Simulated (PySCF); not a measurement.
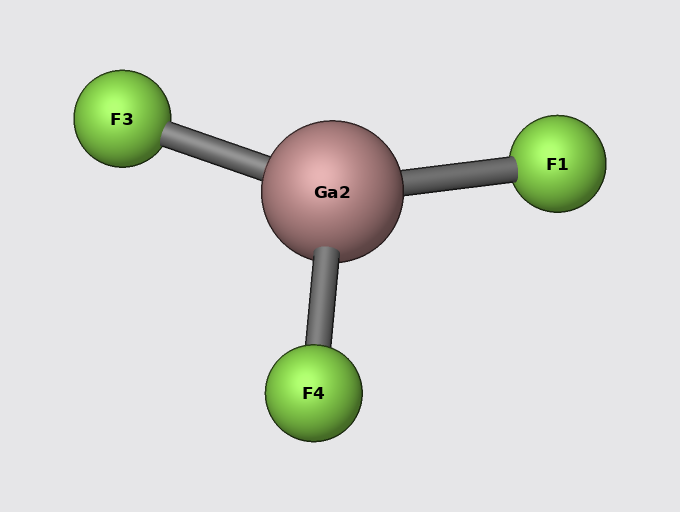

The questions are on isotropic NMR shieldings of the F atoms. Geometry: a frame of a GFN2-xTB molecular-dynamics simulation, not a minimum. Level of theory: GIAO PBE0/pcSseg-1 NMR shielding, non-relativistic, gas phase (PySCF 2.14.0).

Give the isotropic NMR shieldings of the F atoms atom by atom.

```tsv
atom	σ (ppm)
F1	325.3
F3	346.1
F4	336.0
```

The PBE0/pcSseg-1 NMR shielding run behind this (4 atoms in its input) took 8.9 s of wall time on one thread (processor not recorded).
